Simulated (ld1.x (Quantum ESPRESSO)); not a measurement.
Pseudopotential generation, with input and output: B

Boron (B, Z = 5), core [He], reference valence 2s1 2p2, valence charge 3. Level asked for: ultrasoft potential, LDA (PZ), scalar-relativistic, made with ld1.x (Quantum ESPRESSO) 7.5.

### Input
```
&input
   title='B', zed=5., rel=1, dft='PZ', iswitch=3,
   config='[He] 2s1 2p2',
   nld=2, rlderiv=3.95, eminld=-3.0, emaxld=5.0, deld=0.02
 /
 &inputp
   pseudotype=3, tm=.true., lloc=-1, rcloc=3.35,
   nlcc=.true., new_core_ps=.true., rcore=1.05,
   which_augfun='PSQ', rmatch_augfun=0.90,
   file_pseudopw='B.UPF', file_wfcaegen='ae.wfc', file_wfcncgen='nc.wfc', file_beta='beta', file_chi='chi', file_wfcusgen='us.wfc'
 /
4
2S  1  0   1.00   0.00  0.80  1.05  0.0
2S  1  0   0.00  -0.15  0.80  1.05  0.0
2P  2  1   2.00   0.00  3.45  3.65  0.0
2P  2  1   0.00   0.85  3.45  3.65  0.0
 &test
   configts(1)='2s1 2p2'
 /
```

Hardware: 1 CPU thread, shared host.

Run as:
```bash
ld1.x < B.in > B.out
```

### The program's output
```
Program LD1 v.7.5
     --------------------------- All-electron run ----------------------------

     B
     scalar relativistic calculation

     atomic number is  5.00
     dft =PZ   lsd =0 sic =0 latt =0  beta=0.20 tr2=1.0E-14
     Exchange-correlation= PZ
                           (   1   1   0   0   0   0   0)
     mesh =1059 r(mesh) = 101.04461 a.u. xmin = -7.00 dx = 0.01250
     1 Ry =  13.60569312 eV, c = 137.03599908

     n l     nl                  e(Ry)          e(Ha)          e(eV)
     1 0     1S 1( 2.00)       -13.2066        -6.6033      -179.6844
     2 0     2S 1( 1.00)        -0.7242        -0.3621        -9.8527
     2 1     2P 1( 2.00)        -0.3051        -0.1526        -4.1512

     final scf error:  2.2E-15 reached in  25 iterations

     Etot =     -48.283209 Ry,     -24.141604 Ha,    -656.926520 eV

     Ekin =      47.947617 Ry,      23.973809 Ha,     652.360569 eV
     Encl =    -112.002936 Ry,     -56.001468 Ha,   -1523.877573 eV
     Eh   =      22.736286 Ry,      11.368143 Ha,     309.342936 eV
     Exc  =      -6.964177 Ry,      -3.482088 Ha,     -94.752452 eV

     normalization and overlap integrals

     s(1S/1S) =  1.000000  <r> =   0.3319  <r2> =    0.1497  r(max) =   0.2129
     s(2S/2S) =  1.000000  <r> =   1.9509  <r2> =    4.5968  r(max) =   1.5152
     s(2P/2P) =  1.000000  <r> =   2.2445  <r2> =    6.5131  r(max) =   1.5343

     ------------------------ End of All-electron run ------------------------

     --------------------- Generating US pseudopotential ---------------------

      Generating local potential from pseudized AE potential:
      Matching radius rcloc =   3.3500

      Local pseudo, rcloc= 3.372 Estimated cut-off energy=     2.12 Ry

      Computing core charge for nlcc:

       r > 1.05 : true rho core
      Core charge pseudized with two Bessel functions
      Integrated core pseudo-charge :   0.31
      Wfc-us  2S rcutus= 1.041  Estimated cut-off energy=   110.24 Ry
      Wfc-us  2S rcutus= 1.041  Estimated cut-off energy=    38.10 Ry
      Wfc-us  2P rcutus= 3.635  Estimated cut-off energy=     6.14 Ry
      Wfc-us  2P rcutus= 3.635  Estimated cut-off energy=     5.66 Ry

     Q pseudized with Bessel functions
     Expected ecutrho=     281.1524 due to l1=  1   l2=  1

       Warning: n=1, l=0 expected 0 nodes, found 1
       Setting wfc to zero for this iteration
       (This warning will only be printed once per wavefunction)

       Zero norm: self consistency problem; state:  1 (l=  0, j=0.0)

     ------------------- End of pseudopotential generation -------------------

     --------------------------- All-electron run ----------------------------

     B
     scalar relativistic calculation

     atomic number is  5.00
     dft =PZ   lsd =0 sic =0 latt =0  beta=0.20 tr2=1.0E-14
     Exchange-correlation= PZ
                           (   1   1   0   0   0   0   0)
     mesh =1059 r(mesh) = 101.04461 a.u. xmin = -7.00 dx = 0.01250
     1 Ry =  13.60569312 eV, c = 137.03599908

     n l     nl                  e(Ry)          e(Ha)          e(eV)
     1 0     1S 1( 2.00)       -13.2066        -6.6033      -179.6844
     2 0     2S 1( 1.00)        -0.7242        -0.3621        -9.8527
     2 1     2P 1( 2.00)        -0.3051        -0.1526        -4.1512

     final scf error:  2.2E-15 reached in  25 iterations

     Etot =     -48.283209 Ry,     -24.141604 Ha,    -656.926520 eV

     Ekin =      47.947617 Ry,      23.973809 Ha,     652.360569 eV
     Encl =    -112.002936 Ry,     -56.001468 Ha,   -1523.877573 eV
     Eh   =      22.736286 Ry,      11.368143 Ha,     309.342936 eV
     Exc  =      -6.964177 Ry,      -3.482088 Ha,     -94.752452 eV

     normalization and overlap integrals

     s(1S/1S) =  1.000000  <r> =   0.3319  <r2> =    0.1497  r(max) =   0.2129
     s(2S/2S) =  1.000000  <r> =   1.9509  <r2> =    4.5968  r(max) =   1.5152
     s(2P/2P) =  1.000000  <r> =   2.2445  <r2> =    6.5131  r(max) =   1.5343

     ------------------------ End of All-electron run ------------------------

     Computing logarithmic derivative in   3.94257
       Zero norm: self consistency problem; state:  1 (l=  0, j=0.0)
       Zero norm: self consistency problem; state:  1 (l=  0, j=0.0)
       Zero norm: self consistency problem; state:  1 (l=  0, j=0.0)

       Warning: n=2, l=1 expected 0 nodes, found 1
       Setting wfc to zero for this iteration
       (This warning will only be printed once per wavefunction)

       Zero norm: self consistency problem; state:  2 (l=  1, j=0.0)
       Zero norm: self consistency problem; state:  1 (l=  0, j=0.0)
       Zero norm: self consistency problem; state:  2 (l=  1, j=0.0)
       Zero norm: self consistency problem; state:  1 (l=  0, j=0.0)
       Zero norm: self consistency problem; state:  2 (l=  1, j=0.0)
       Zero norm: self consistency problem; state:  1 (l=  0, j=0.0)
       Zero norm: self consistency problem; state:  2 (l=  1, j=0.0)

 %%%%%%%%%%%%%%%%%%%%%%%%%%%%%%%%%%%%%%%%%%%%%%%%%%%%%%%%%%%%%%%%%%%%%%%%%%%%%%
     Error in routine run_pseudo (1):
     Errors in PS-KS equation
 %%%%%%%%%%%%%%%%%%%%%%%%%%%%%%%%%%%%%%%%%%%%%%%%%%%%%%%%%%%%%%%%%%%%%%%%%%%%%%

     stopping ...
```

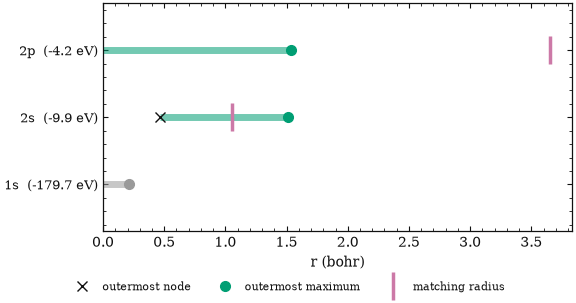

*Outer shells of the all-electron reference atom: each bar runs from the outermost node (or the nucleus) to the outermost maximum of u(r); the tick is the radius chosen for the pseudo-wave. Shells without a tick have no pseudo-wave of their own. Levels, nodes and maxima are from ld1.x, scalar-relativistic.*

- Radii against the shells: 2s: 1.05 bohr, between node and maximum; 2p: 3.65 bohr, outside the maximum.

### What the run reported

| quantity | value |
| --- | --- |
| outcome | ended with an error |
| wall time | 1.9 s |

### What went wrong

The generator stopped with the message “run_pseudo: Errors in PS-KS equation”. In words: the pseudo-atom solver did not find the valence states with the expected number of nodes, which is the usual sign of a ghost state.
